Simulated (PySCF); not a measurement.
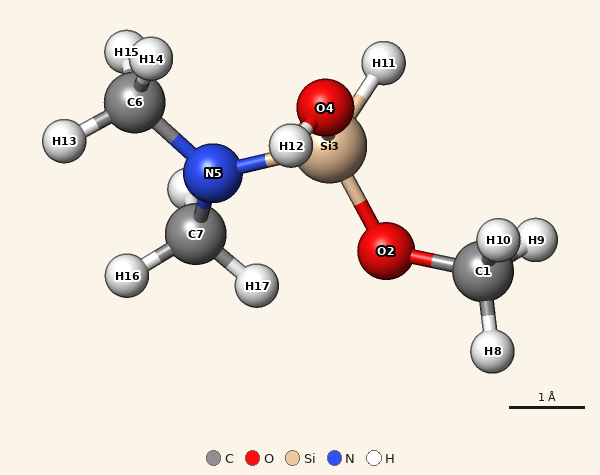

The input geometry (ball-and-stick view, seen at a tilt; atoms are numbered from 1 in the order of the input).

Run report: C₃H₁₁NO₂Si, spin–spin coupling calculation

C₃H₁₁NO₂Si, computed with B3LYP/pcSseg-0 indirect spin-spin coupling, non-relativistic, gas phase (PySCF 2.14.0).

The geometry comes from this level: GFN2-xTB. It belongs to a series of runs on one base structure; here: B3LYP/pcSseg-0; guess sap. Figures and captions count atoms from 1; the log counts them from 0 in places.

## Input
```
{"job": {"kind": "j", "xc": "B3LYP", "basis": "pcSseg-0", "scf": {"guess": "sap"}}, "charge": 0, "multiplicity": 1}
C      2.766851    -0.943866    -0.305939
O      1.389585    -0.774579    -0.170279
Si     0.521276     0.420280    -0.854136
O      1.034529     1.921750    -0.485567
N     -1.033304     0.141868    -0.189409
C     -2.060904     1.131311    -0.389112
C     -1.574850    -1.184439    -0.019907
H      3.108669    -1.600852     0.494994
H      2.999583    -1.402416    -1.270113
H      3.291801     0.011854    -0.240391
H      0.682176     0.465515    -2.306268
H      1.012094     2.224065     0.419604
H     -2.730788     1.152872     0.475330
H     -1.604212     2.109016    -0.510632
H     -2.662977     0.918761    -1.281110
H     -2.225696    -1.205696     0.858747
H     -0.758602    -1.884005     0.124242
H     -2.163991    -1.495123    -0.891229
```

The first line tells a small driver script what to run in PySCF; the rest is the geometry in Å.

Hardware: 1 CPU thread, shared host.

Launched with:
```bash
OMP_NUM_THREADS=1 python <driver script> task.json out
```

## Log
```
final grid: 138056 points
cycle   1  E = -607.8672975941  dE =  4.432e+00  |g| = 4.406e+00  |ddm| = 1.696e+01
cycle   2  E = -583.6751236212  dE =  2.419e+01  |g| = 8.826e+00  |ddm| = 1.848e+01
cycle   3  E = -613.0793741181  dE = -2.940e+01  |g| = 2.916e+00  |ddm| = 7.775e+00
cycle   4  E = -614.1597820416  dE = -1.080e+00  |g| = 1.526e+00  |ddm| = 3.488e+00
cycle   5  E = -614.6233912845  dE = -4.636e-01  |g| = 2.805e-01  |ddm| = 1.782e+00
cycle   6  E = -614.6374677990  dE = -1.408e-02  |g| = 2.082e-01  |ddm| = 5.356e-01
cycle   7  E = -614.6460646230  dE = -8.597e-03  |g| = 5.337e-02  |ddm| = 2.485e-01
cycle   8  E = -614.6465891900  dE = -5.246e-04  |g| = 1.861e-02  |ddm| = 8.014e-02
cycle   9  E = -614.6466530068  dE = -6.382e-05  |g| = 5.354e-03  |ddm| = 1.919e-02
cycle  10  E = -614.6466591126  dE = -6.106e-06  |g| = 1.017e-03  |ddm| = 6.275e-03
cycle  11  E = -614.6466593047  dE = -1.921e-07  |g| = 3.059e-04  |ddm| = 1.175e-03
cycle  12  E = -614.6466593268  dE = -2.208e-08  |g| = 2.818e-05  |ddm| = 3.135e-04
cycle  13  E = -614.6466593270  dE = -2.326e-10  |g| = 8.428e-06  |ddm| = 5.242e-05
converged SCF energy = -614.6466593270

Indirect spin-spin couplings (Hz)
  i      j    bonds     total        FC       PSO       DSO        SD
  0 C    1 O    1     11.121    12.894    -1.621    -0.152         -
  0 C    2 Si   2      0.598     0.253     0.310     0.028     0.007
  0 C    3 O    3     -0.238    -0.233    -0.016     0.010         -
  0 C    4 N    3     -2.488    -2.525     0.022     0.034    -0.019
  0 C    5 C    4      0.636     0.703     0.013    -0.080         -
  0 C    7 H    1    164.533   163.006     0.654     0.873         -
  0 C    8 H    1    149.914   148.282     0.733     0.899         -
  0 C    9 H    1    148.094   146.426     0.735     0.933         -
  0 C   10 H    3      0.313     0.377     0.012    -0.076         -
  0 C   11 H    4     -0.161    -0.039     0.044    -0.166         -
  0 C   14 H    5     -0.188     0.011     0.076    -0.274         -
  0 C   15 H    5     -0.186    -0.012     0.080    -0.255         -
  0 C   17 H    5     -0.188    -0.020     0.072    -0.240         -
  1 O    2 Si   1    -37.639   -30.438    -7.482     0.094     0.186
  1 O    4 N    2     12.719    12.959    -0.252     0.011     0.002
  1 O    5 C    3     -2.455    -2.506     0.005     0.045         -
  1 O    6 C    3     -4.210    -4.220     0.037    -0.027         -
  1 O    7 H    2    -10.533    -9.644    -0.911     0.022         -
  1 O    8 H    2     -3.828    -3.058    -0.812     0.042         -
  1 O    9 H    2     -2.380    -1.642    -0.778     0.040         -
  1 O   10 H    2     -9.700   -10.165     0.337     0.128         -
  1 O   11 H    3      0.114     0.009     0.016     0.090         -
  1 O   12 H    4     -0.200    -0.309    -0.034     0.143         -
  1 O   13 H    4     -0.213    -0.398     0.008     0.176         -
  1 O   14 H    4     -0.390    -0.521    -0.035     0.167         -
  1 O   16 H    4      0.251     0.476     0.118    -0.342         -
  2 Si   3 O    1    -58.754   -51.283    -7.862     0.076     0.315
  2 Si   4 N    1     55.971    58.919    -3.214     0.077     0.189
  2 Si   5 C    2     -6.769    -6.900     0.061    -0.006     0.076
  2 Si   6 C    2     -2.591    -2.777     0.119     0.002     0.065
  2 Si   7 H    3    -13.941   -13.999    -0.171     0.333    -0.104
  2 Si   8 H    3      0.168    -0.062     0.160     0.069     0.001
  2 Si   9 H    3     -3.929    -4.034     0.147    -0.055     0.013
  2 Si  10 H    1   -368.418  -369.597     1.553    -0.664     0.290
  2 Si  11 H    2      6.397     4.921     1.092     0.383     0.001
  2 Si  12 H    3    -10.316   -10.436    -0.103     0.252    -0.029
  2 Si  13 H    3     -4.858    -4.872     0.165    -0.176     0.025
  2 Si  14 H    3      0.528     0.374     0.076     0.065     0.013
  2 Si  15 H    3     -9.653    -9.740    -0.124     0.257    -0.045
  2 Si  16 H    3     -4.027    -4.090     0.149    -0.122     0.035
  2 Si  17 H    3      0.542     0.424     0.044     0.078    -0.004
  3 O    4 N    2      1.047     1.328    -0.311    -0.003     0.033
  3 O    5 C    3     -0.541    -0.535    -0.002    -0.004         -
  3 O    6 C    3      0.052     0.014    -0.015     0.053         -
  3 O    7 H    4      0.162     0.020    -0.003     0.145         -
  3 O   10 H    2    -34.440   -34.640     0.181     0.019         -
  3 O   11 H    1    -83.105   -69.942   -12.410    -0.753         -
  3 O   12 H    4     -0.310    -0.418     0.009     0.099         -
  3 O   13 H    4     -0.243    -0.182     0.161    -0.221         -
  3 O   15 H    4      0.226     0.090    -0.027     0.163         -
  3 O   16 H    4      0.155    -0.066     0.028     0.193         -
  3 O   17 H    4     -0.246    -0.422    -0.020     0.196         -
  4 N    5 C    1    -22.968   -22.407     0.065    -0.119    -0.507
  4 N    6 C    1    -24.283   -23.793     0.109    -0.120    -0.479
  4 N    7 H    4      0.190     0.115    -0.021     0.093     0.003
  4 N    9 H    4      0.253     0.143    -0.009     0.118     0.001
  4 N   10 H    2     -6.764    -6.897     0.046     0.099    -0.012
  4 N   11 H    3      0.276     0.311    -0.003    -0.014    -0.018
  4 N   12 H    2     -0.120     0.149    -0.256    -0.011    -0.002
  4 N   13 H    2     -0.140     0.085    -0.193    -0.036     0.004
  4 N   14 H    2      0.619     0.831    -0.227     0.003     0.012
  4 N   15 H    2     -0.159     0.092    -0.233    -0.016    -0.003
  4 N   16 H    2      0.896     1.131    -0.184    -0.047    -0.005
  4 N   17 H    2      0.970     1.154    -0.197    -0.001     0.014
  5 C    6 C    2     -1.071    -0.797    -0.268    -0.006         -
  5 C    8 H    5     -0.254    -0.063     0.069    -0.260         -
  5 C    9 H    5     -0.224    -0.039     0.062    -0.247         -
  5 C   10 H    3     -0.455    -0.371     0.023    -0.107         -
  5 C   12 H    1    150.661   148.689     1.063     0.909         -
  5 C   13 H    1    144.009   141.966     1.077     0.966         -
  5 C   14 H    1    141.219   139.187     1.111     0.921         -
  5 C   15 H    3      2.101     2.104    -0.024     0.022         -
  5 C   16 H    3     10.912    11.260     0.150    -0.497         -
  5 C   17 H    3      2.191     2.186    -0.014     0.019         -
  6 C   10 H    3     -0.805    -0.643     0.042    -0.203         -
  6 C   11 H    4     -0.314    -0.120     0.081    -0.274         -
  6 C   12 H    3      2.118     2.127    -0.032     0.023         -
  6 C   13 H    3     10.446    10.802     0.145    -0.501         -
  6 C   14 H    3      1.846     1.847    -0.016     0.014         -
  6 C   15 H    1    149.178   147.207     1.059     0.912         -
  6 C   16 H    1    149.080   147.185     0.930     0.965         -
  6 C   17 H    1    140.855   138.814     1.115     0.926         -
  7 H    8 H    2    -11.412   -10.202     1.045    -2.255         -
  7 H    9 H    2    -10.975    -9.800     1.010    -2.185         -
  7 H   10 H    4     -1.318    -0.260     0.483    -1.541         -
  7 H   11 H    5     -0.519     0.006     0.206    -0.731         -
  7 H   12 H    6     -0.485     0.045     0.255    -0.784         -
  7 H   13 H    6     -0.682     0.001     0.281    -0.964         -
  7 H   14 H    6     -0.656    -0.002     0.320    -0.974         -
  7 H   15 H    6     -0.377     0.005     0.177    -0.558         -
  7 H   17 H    6     -0.520    -0.001     0.265    -0.784         -
  8 H    9 H    2    -10.381    -9.344     0.981    -2.019         -
  8 H   10 H    4      0.443     0.027    -0.265     0.680         -
  8 H   11 H    5     -1.041    -0.005     0.427    -1.464         -
  8 H   12 H    6     -0.647     0.026     0.333    -1.006         -
  8 H   13 H    6     -0.691     0.000     0.247    -0.938         -
  8 H   14 H    6     -0.469     0.053     0.211    -0.734         -
  8 H   15 H    6     -0.625    -0.005     0.329    -0.949         -
  8 H   17 H    6     -0.339     0.008     0.132    -0.480         -
  9 H   12 H    6     -0.608    -0.000     0.272    -0.879         -
  9 H   13 H    6     -0.533    -0.003     0.132    -0.661         -
  9 H   14 H    6     -0.673     0.006     0.287    -0.966         -
  9 H   15 H    6     -0.671     0.005     0.336    -1.012         -
  9 H   16 H    6     -0.652    -0.005     0.283    -0.930         -
  9 H   17 H    6     -0.727     0.017     0.361    -1.105         -
 10 H   11 H    3      5.649     8.492     0.754    -3.597         -
 10 H   12 H    4     -0.960     0.053     0.510    -1.523         -
 10 H   14 H    4      0.241     0.144    -0.099     0.196         -
 10 H   15 H    4     -0.614     0.461     0.517    -1.591         -
 10 H   16 H    4     -0.596     0.011     0.068    -0.675         -
 11 H   13 H    5      0.729     0.013    -0.468     1.183         -
 11 H   14 H    5     -0.803    -0.006     0.435    -1.232         -
 11 H   15 H    5     -0.454    -0.035     0.188    -0.607         -
 11 H   16 H    5     -0.749    -0.010     0.214    -0.953         -
 11 H   17 H    5     -0.972    -0.010     0.445    -1.407         -
 12 H   13 H    2    -12.164   -11.120     0.953    -1.997         -
 12 H   14 H    2    -10.415    -9.414     0.975    -1.977         -
 12 H   15 H    4      1.073     0.258    -0.686     1.501         -
 12 H   16 H    4     -0.897     0.047     0.616    -1.560         -
 12 H   17 H    4      0.587     0.932     0.197    -0.541         -
 13 H   14 H    2    -11.546   -10.614     0.931    -1.863         -
 13 H   15 H    4     -0.916     0.034     0.619    -1.569         -
 13 H   16 H    4      0.240     1.397     0.758    -1.916         -
 13 H   17 H    4     -1.214    -0.249     0.624    -1.589         -
 14 H   15 H    4      0.606     0.968     0.214    -0.576         -
 14 H   16 H    4     -1.157    -0.203     0.622    -1.576         -
 14 H   17 H    4      1.173     0.407    -0.646     1.412         -
 15 H   16 H    2    -12.446   -11.413     0.935    -1.967         -
 15 H   17 H    2    -10.021    -9.014     0.970    -1.977         -
 16 H   17 H    2    -11.391   -10.427     0.938    -1.902         -
```

## Results in brief

- outcome: converged
- total energy: −614.646659 hartree
- HOMO: −5.89 eV
- LUMO: 1.44 eV
- dipole moment: 0.87 D
- wall time: 18 s
- peak memory: 0.56 GiB

## Remarks

Settings chosen away from the usual ones: B3LYP/pcSseg-0; guess sap.

Hardware used: one thread of Intel Xeon Platinum 8488C. The machine was shared with other jobs.
